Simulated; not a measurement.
# Single-point calculation of ZrSeS

The run: single-point calculation of ZrSeS (slab, 6 atoms in the cell). Method and program: DFT PBE+D3(BJ), scalar-relativistic, plane waves, PAW, PAW set soft_1, no spin polarisation.

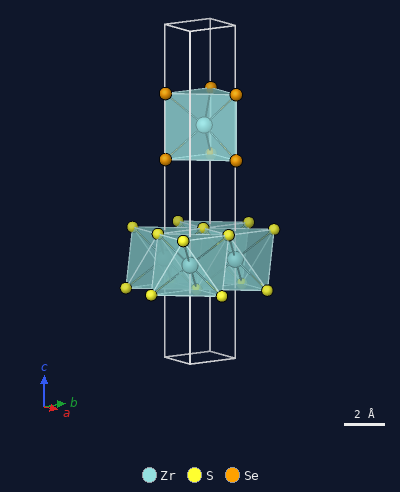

**Figure 1.** The input geometry (polyhedral view of the cell of the calculation, with the vacuum cut short, seen slightly off an axis; polyhedra are completed across the faces of the cell).

**Summary**

```csv
quantity,value
outcome,converged
electrons treated,68
free energy,−21120.0971 eV
"work function, top face",5.86 eV
"work function, bottom face",5.92 eV
Fermi energy,1.365 eV
gap on the k-point mesh,0.75 eV
work function (upper face),5.86 eV
largest force (length of the vector),0.071 eV/Å
hardware,"1 thread of Arm Neoverse V1, 24 GiB of memory available, shared host"
wall time,62 s
peak memory,0.63 GiB
```

**Input**
```yaml
crystal:
  lattice:
    - [3.6567776693, 0.0, 0.0]
    - [-1.8283888347, 3.1668623576, 0.0]
    - [0.0, 0.0, 23.8031978042]
  atoms:
    - { symbol: Zr, position: [0.0, 0.0, 0.250329988] }
    - { symbol: S, position: [0.3333333333, 0.6666666667, 0.3116097467] }
    - { symbol: S, position: [0.6666666667, 0.3333333333, 0.1890502292] }
    - { symbol: Zr, position: [0.6666666667, 1.5, 0.541114401] }
    - { symbol: Se, position: [0.3333333333, 0.8333333333, 0.6122369744] }
    - { symbol: Se, position: [0.3333333333, 0.8333333333, 0.4699918276] }
basis:
  ecutwfc: 420
kpoints:
  mp_grid: { grid: [9, 9, 1] }
hamiltonian:
  xc: pbe
  pseudopotentials: { kind: paw, paw: { folder: soft_1 } }
  dispersion: d3bj
scf:
  occupations: { method: gaussian, width: 0.05 }
output:
  forces: true
  eigenvalues: true
efield:
  axis: 3
  dipole_correction: true
  ramp_width: 0.04
```

Launch command:
```bash
dft run input.yaml --threads 1 --pin off --max-ram 3072MiB --backend cpu --events-out ev --progress --plain --runs-dir out
```

**Log**
```
Engine: dft, aarch64-unknown-linux-gnu
Pseudopotentials: kind: paw
Pseudopotential: Zr, paw, valence charge 12, recommended cutoff 420 eV (normal), [file]
Pseudopotential: S, paw, valence charge 6, recommended cutoff 420 eV (normal), [file]
Pseudopotential: Se, paw, valence charge 16, recommended cutoff 420 eV (normal), [file]
Functional definition: PBE
  parameter kappa = 0.804
  parameter beta = 0.06672455060314922
  exchange = pbe_x(kappa = kappa, mu = beta*pi^2/3)
  correlation = pbe_c(beta = beta)
Crystal: 6 atoms, lattice volume = 275.653 Å³
Basis set: ecut = 420 eV, 5323 PW (Γ), exchange–correlation on 50×50×320 points (8 copies of the dense FFT grid, shifted against one another)
Bands: 41, of which v1, the nominal top of the filled ones, is band 34 counted from 1 (33 counted from 0)
Symmetry: 1 space group operations
Space group: P1 (ITA 1), of the structure as read, at distance tolerance 6.5e-5 Å
k-points: 41 of 81 (time reversal used)
Non-local potential: Zr, projectors of the file, l = 0: 3, l = 1: 2, l = 2: 2, l = 3: 1
Non-local potential: S, projectors of the file, l = 0: 2, l = 1: 2, l = 2: 1
Non-local potential: Se, projectors of the file, l = 0: 2, l = 1: 2, l = 2: 3, l = 3: 1
PAW form: soft (Blöchl's): semilocal exchange-correlation on the pseudo side does not see the compensation charge
PAW one-centre angular grid: Zr, 590 points (default); XC on 64 Gauss nodes
PAW one-centre angular grid: S, 110 points (default); XC on 64 Gauss nodes
PAW one-centre angular grid: Se, 590 points (default); XC on 64 Gauss nodes
Initial wavefunctions: pseudopotential atomic-orbital guess
Functional: x = pbe(κ = 0.804, μ = 0.2195149727645171), c = pbe(β = 0.06672455060314922)
SCF iter   1: F=—  HF=-21121.373291 eV  |F-HF|=—  |Δ(HF+E_count)|=         —  Δρ=3.22e-2  dr2=4.53e0  ethr=3.10e-3  p=0.000 e·Å  D=1.41e-7 V/Å  ΔV_dip=-0.00 eV  dr2_dipole=1.06e-4  V_vac-E_F(+/−)=6.95/6.95 eV  ⟨swp⟩=8.9  Hψ=7749  notcnv=0
efield: sawtooth ramp at fractional position 0.8806 (placed from the atoms, in the widest stretch of the axis that holds none; the zero of the levels goes with the place), width 0.0400; the density the first Hamiltonian is built on has a dipole p = 0.000 e·Å; the dipole correction subtracts the counter field D = 1.41e-7 V/Å, which shifts the + side's vacuum level by -0.00 eV against the − side's; the planar-averaged density in the ramp window peaks in size at 8.1e-7 e/Å³
preconditioner: auto → Resta (q_TF=auto, 2.161 Å⁻¹)  ε∞=3.5  [insulator: Δε(μ)=1.145 eV  Ē_g=7.976 eV  σ=0.050 eV  W_gap=1.00  n_scr=58 (ndim 8)  ℏωp=12.7 eV  f_vac=0.451  D(μ)=0.00/eV (n_scr^D=0)  ε∞_Penn≈3.5  vacuum switching on, ρ_ref=4.6e-3 e/Å³]
SCF iter   2: F=—  HF=-21120.218923 eV  |F-HF|=—  |Δ(HF+E_count)|=    1.15e0  Δρ=1.36e-2  dr2=7.85e-1  ethr=3.10e-3  p=0.002 e·Å  D=1.02e-3 V/Å  ΔV_dip=-0.02 eV  dr2_dipole=4.19e-5  V_vac-E_F(+/−)=6.67/6.69 eV  ⟨swp⟩=3.0  Hψ=3136  notcnv=0  defer=74
SCF iter   3: F=—  HF=-21120.105645 eV  |F-HF|=—  |Δ(HF+E_count)|=   1.13e-1  Δρ=6.98e-3  dr2=1.53e-1  ethr=1.15e-3  p=0.003 e·Å  D=1.85e-3 V/Å  ΔV_dip=-0.04 eV  dr2_dipole=2.21e-6  V_vac-E_F(+/−)=6.20/6.25 eV  ⟨swp⟩=2.3  Hψ=2328  notcnv=0  defer=74
SCF iter   4: F=—  HF=-21120.097003 eV  |F-HF|=—  |Δ(HF+E_count)|=   8.64e-3  Δρ=2.32e-3  dr2=2.80e-2  ethr=2.26e-4  p=0.003 e·Å  D=1.87e-3 V/Å  ΔV_dip=-0.04 eV  dr2_dipole=1.94e-6  V_vac-E_F(+/−)=6.04/6.09 eV  ⟨swp⟩=3.0  Hψ=2654  notcnv=0  defer=74
SCF iter   5: F=—  HF=-21120.097315 eV  |F-HF|=—  |Δ(HF+E_count)|=   3.12e-4  Δρ=9.70e-4  dr2=7.74e-3  ethr=4.12e-5  p=0.003 e·Å  D=2.23e-3 V/Å  ΔV_dip=-0.05 eV  dr2_dipole=2.71e-7  V_vac-E_F(+/−)=5.91/5.96 eV  ⟨swp⟩=2.2  Hψ=2515  notcnv=0  defer=74
SCF iter   6: F=—  HF=-21120.096825 eV  |F-HF|=—  |Δ(HF+E_count)|=   4.90e-4  Δρ=2.94e-4  dr2=3.20e-4  ethr=1.14e-5  p=0.003 e·Å  D=2.23e-3 V/Å  ΔV_dip=-0.05 eV  dr2_dipole=2.81e-7  V_vac-E_F(+/−)=5.89/5.94 eV  ⟨swp⟩=2.2  Hψ=2227  notcnv=0  defer=74
SCF iter   7: F=—  HF=-21120.097043 eV  |F-HF|=—  |Δ(HF+E_count)|=   2.17e-4  Δρ=1.22e-4  dr2=3.15e-4  ethr=4.71e-7  p=0.004 e·Å  D=2.39e-3 V/Å  ΔV_dip=-0.06 eV  dr2_dipole=9.46e-6  V_vac-E_F(+/−)=5.86/5.92 eV  ⟨swp⟩=2.5  Hψ=2748  notcnv=0  defer=74
SCF iter   8: F=—  HF=-21120.097019 eV  |F-HF|=—  |Δ(HF+E_count)|=   2.40e-5  Δρ=5.95e-5  dr2=2.81e-5  ethr=4.63e-7  p=0.003 e·Å  D=2.10e-3 V/Å  ΔV_dip=-0.05 eV  dr2_dipole=2.56e-6  V_vac-E_F(+/−)=5.87/5.92 eV  ⟨swp⟩=2.0  Hψ=1926  notcnv=0  defer=74
SCF iter   9: F=—  HF=-21120.097074 eV  |F-HF|=—  |Δ(HF+E_count)|=   5.48e-5  Δρ=2.09e-5  dr2=4.16e-6  ethr=4.14e-8  p=0.004 e·Å  D=2.35e-3 V/Å  ΔV_dip=-0.06 eV  dr2_dipole=2.05e-6  V_vac-E_F(+/−)=5.86/5.92 eV  ⟨swp⟩=2.3  Hψ=2242  notcnv=0  defer=74
SCF iter  10: F=—  HF=-21120.097074 eV  |F-HF|=—  |Δ(HF+E_count)|=   1.01e-8  Δρ=1.31e-5  dr2=1.01e-6  ethr=6.12e-9  p=0.003 e·Å  D=2.16e-3 V/Å  ΔV_dip=-0.05 eV  dr2_dipole=3.31e-7  V_vac-E_F(+/−)=5.86/5.91 eV  ⟨swp⟩=2.1  Hψ=2095  notcnv=0  defer=74
SCF iter  11: F=—  HF=-21120.097074 eV  |F-HF|=—  |Δ(HF+E_count)|=   3.67e-7  Δρ=5.25e-6  dr2=1.39e-7  ethr=1.48e-9  p=0.003 e·Å  D=2.20e-3 V/Å  ΔV_dip=-0.05 eV  dr2_dipole=1.09e-8  V_vac-E_F(+/−)=5.86/5.92 eV  ⟨swp⟩=2.0  Hψ=2166  notcnv=0  defer=74
SCF iter  12: F=-21120.097074 eV  HF=-21120.097074 eV  |F-HF|=5.21e-9  |Δ(HF+E_count)|=   8.59e-8  Δρ=2.38e-6  dr2=3.58e-8  ethr=1.47e-10  p=0.003 e·Å  D=2.20e-3 V/Å  ΔV_dip=-0.05 eV  dr2_dipole=2.57e-9  V_vac-E_F(+/−)=5.86/5.91 eV  ⟨swp⟩=14.4  Hψ=8137  notcnv=0
SCF 1 converged in 12 iterations: F = -21120.097074 eV  dr2 = 3.58e-8
  greatest PAW one-centre occupation: 1.000 electrons in one spin orbital (limit 2), on the Se atom at site 5 (counted from 0), in its partial waves of l = 2
```

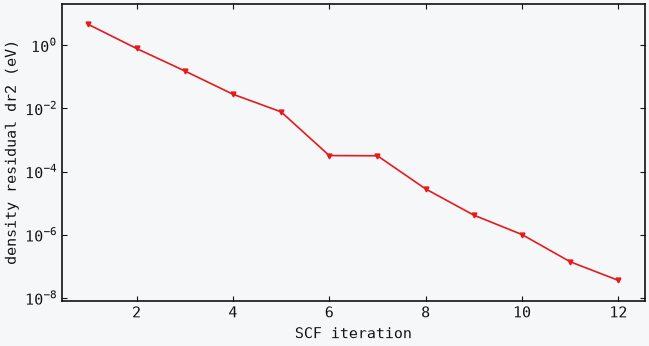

**Figure 2.** Convergence of the self-consistent field: density residual dr2 against the SCF iteration. The residual falls at every step.

```
SCF converged after 12 iterations
Free energy (F): -21120.097074 eV
Harris-Foulkes:  -21120.097074 eV  (|F-HF|=5.21e-9)
Internal energy: -21120.097074 eV  (E = F + TS)
E sigma→0 (E₀):  -21120.097074 eV
Fermi energy:    1.365338 eV
Dipole field:    D = 0.002261 V/Å  (p = 0.003444 e·Å, saw-weighted, corrected)
Work function:   Φ+ = 5.8616 eV   Φ− = 5.9154 eV
Levels:          The Fermi level and band energies are counted from a zero that moves with the ramp; work functions are not
--- Per-component energies (eV) ---
  E_band       = -1519.180205
  E_kinetic    = 1064.730294
  E_local      = -42474.866359  (includes V_loc(G=0)·N_el)
  E_nonlocal   = -493.890650
  E_hartree    = 20840.806011
  E_xc         = -659.075401
  E_vxc        = -713.660605  (∫ρ·V_xc dr)
  E_paw        = -11403.950471  (= ΣΔE_a)
  E_vpaw       = -582.960453  (= ΣTr[D̂ρ^β])
  E_aug_tail   = -0.000792  (compensation charges beyond the density's cutoff)
  E_efield     = 0.000004  (sawtooth field / dipole correction)
  E_vefield    = -0.138467  (∫n·V_field dr)
  E_ewald      = 12007.917761
  E_disp       = -1.767471  (pairwise vdW)
  E_smearing   = -0.000000  (= −TS)
  E_closure    = -0.000000  (closes the sum)
  Σ components = -21120.097074   (vs F -21120.097074, Δ=0.00e0)
--- Forces (eV/Å), atoms counted from 1 ---
  atom   1  Zr    -0.00123115     0.00133810     0.03477873
  atom   2  S      0.00270257    -0.00524933     0.00512075
  atom   3  S      0.00182287    -0.00314675     0.04989810
  atom   4  Zr    -0.00047422     0.00154791    -0.04752728
  atom   5  Se     0.00102715    -0.00226345     0.02853063
  atom   6  Se    -0.00384720     0.00777360    -0.07084847
  max |Σ_I F_I| component: 4.75e-5 eV/Å
--- Band table (eV; the first three rows and the last of 41) ---
  k-point 0: bands = ["-48.0069", "-47.7089", "-45.3143", "-45.3141", "-45.3013", "-45.3013", "-45.2966", "-45.2963", "-45.2881", "-45.2812", "-45.2811", "-45.2719", "-26.0672", "-25.9135", "-25.9128", "-25.7195", "-25.6637", "-25.6628", "-11.5881", "-11.5478", "-10.6463", "-10.4155", "-3.0100", "-2.7443", "-1.7481", "-1.7479", "-0.1870", "-0.1859", "-0.1287", "0.6227", "0.7225", "0.7234", "0.8536", "0.8540", "2.5426", "2.5427", "2.9224", "3.4913", "4.6052", "4.6055", "4.7080"]
  k-point 1: bands = ["-48.0046", "-47.7068", "-45.3142", "-45.3140", "-45.3012", "-45.3012", "-45.2966", "-45.2963", "-45.2880", "-45.2811", "-45.2811", "-45.2719", "-26.0603", "-25.9450", "-25.9204", "-25.7124", "-25.6929", "-25.6701", "-11.4727", "-11.4285", "-10.6108", "-10.4324", "-2.8539", "-2.5897", "-1.9932", "-1.6750", "-0.6198", "-0.0822", "-0.0768", "0.0920", "0.3073", "0.5009", "0.5329", "0.9277", "2.6087", "2.7434", "2.9433", "3.6345", "4.4710", "4.5348", "4.6063"]
  k-point 2: bands = ["-47.9987", "-47.7018", "-45.3141", "-45.3137", "-45.3010", "-45.3009", "-45.2966", "-45.2962", "-45.2879", "-45.2812", "-45.2810", "-45.2717", "-26.0439", "-26.0241", "-25.9377", "-25.7680", "-25.6943", "-25.6866", "-11.1769", "-11.1111", "-10.5228", "-10.4610", "-2.5191", "-2.3266", "-2.1437", "-1.5308", "-1.4538", "-1.1589", "-0.7300", "0.0480", "0.0843", "0.1784", "0.3721", "0.8050", "2.1866", "2.4189", "3.5794", "3.9721", "4.4495", "4.5178", "4.6643"]
  k-point 40: bands = ["-47.9888", "-47.6931", "-45.3137", "-45.3133", "-45.3008", "-45.3003", "-45.2966", "-45.2959", "-45.2876", "-45.2813", "-45.2807", "-45.2714", "-26.1444", "-26.0121", "-25.9827", "-25.8797", "-25.7284", "-25.6632", "-10.6839", "-10.6186", "-10.3674", "-10.3164", "-2.9612", "-2.5863", "-2.1963", "-1.8125", "-1.6154", "-1.4662", "-1.2789", "-0.6120", "-0.5674", "-0.1730", "0.1102", "0.5750", "1.8534", "2.4591", "3.9501", "4.4859", "4.5500", "4.8525", "5.3064"]
```

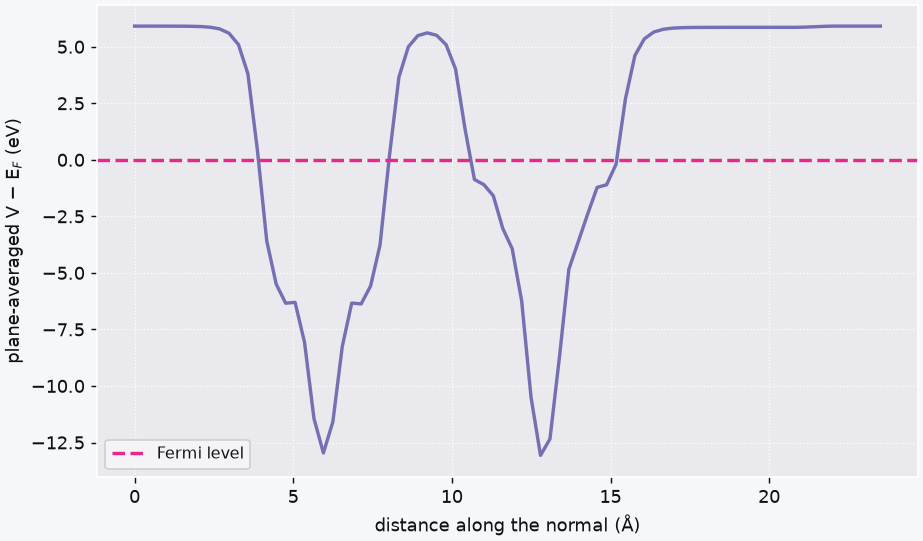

**Figure 3.** Plane average of the electrostatic potential energy of an electron across the cell, from the Fermi level. The vacuum level lies 5.86 eV above the Fermi level on the upper side and 5.92 eV on the lower.

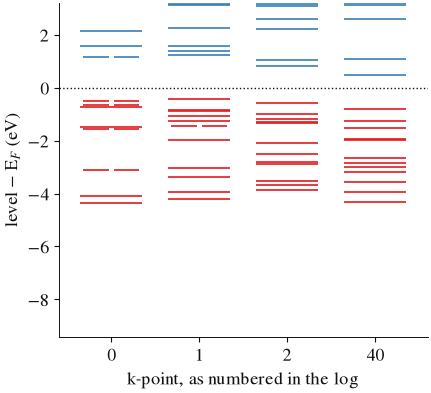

**Figure 4.** Kohn–Sham levels near the Fermi level (dotted) at the few k-points that the log prints; levels within 0.02 eV of each other stand side by side. Among these points the highest filled and lowest empty levels are 0.93 eV apart; the gap on the full mesh, 0.75 eV, has an edge at a point that isn't printed.
